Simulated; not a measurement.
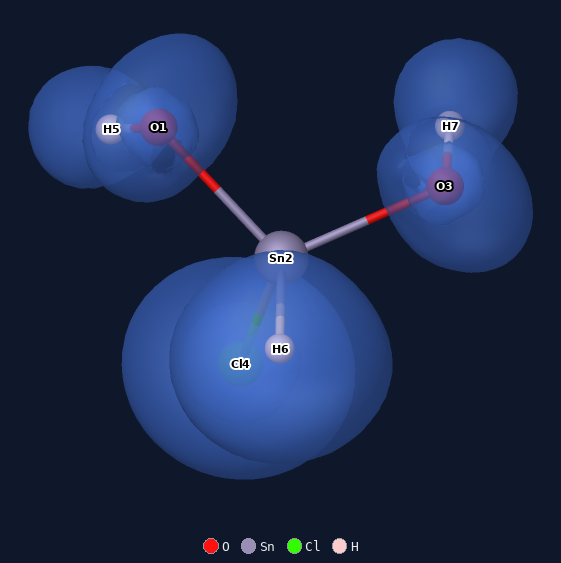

ClH3O2Sn (SMILES [OH][SnH]([OH])[Cl]). Isosurface of the electron localisation function at 0.75 (blue), seen across its widest extent. Only the valence region is drawn (cores and ρ < 0.01 e/Å³ removed).

Core potentials replace the inner electrons of Sn.

Level of theory: RKS BLYP/def2-SVP.

Input file:

```
crystal:
  periodic: [false, false, false]
  atoms:
    - { symbol: O, position_ang: [-0.1853, 1.4544, -0.8268] }
    - { symbol: Sn, position_ang: [-0.087, -0.0741, 0.3584] }
    - { symbol: O, position_ang: [1.6858, -0.8714, 0.1589] }
    - { symbol: Cl, position_ang: [-1.6406, -1.6534, -0.2328] }
    - { symbol: H, position_ang: [-1.1691, 1.7937, -0.752] }
    - { symbol: H, position_ang: [-0.3302, 0.4497, 2.0158] }
    - { symbol: H, position_ang: [1.7877, -1.167, -0.7673] }
basis:
  gaussian: { orbitals: def2-SVP }
hamiltonian:
  xc: blyp
relax:
  f_tol: 0.015
  max_steps: 40
output:
  orbitals: {}
```

Launched as:

```sh
dft run input.yaml --threads 1 --pin off --max-ram 2048MiB --backend cpu --events-out ev --progress --plain --runs-dir out
```

The fields are those of the relaxed geometry.

Q: Where are the electrons localised?

A: The surface consists of one region around a hydrogen nucleus, one region wrapped around Cl (its valence shell) and two joined regions spread over several atoms (H, O), in which their bonds and any lone pairs are merged.

Values along some short contacts:
Sn–O (2.01 Å): the ELF peaks at about 0.85 in the valence shell of O, 0.6 Å from its nucleus, and drops to about 0.15 between the two atoms. Sn–Cl (2.40 Å): the ELF peaks at about 0.80 in the valence shell of Cl, 0.8 Å from its nucleus, and drops to about 0.15 between the two atoms.

The BLYP/def2-SVP relaxation behind this (7 atoms in its input) took 47 s of wall time on one thread of Arm Neoverse V1, with a peak memory of 0.12 GiB. The host was shared, so the time is rough. The program was a development build.
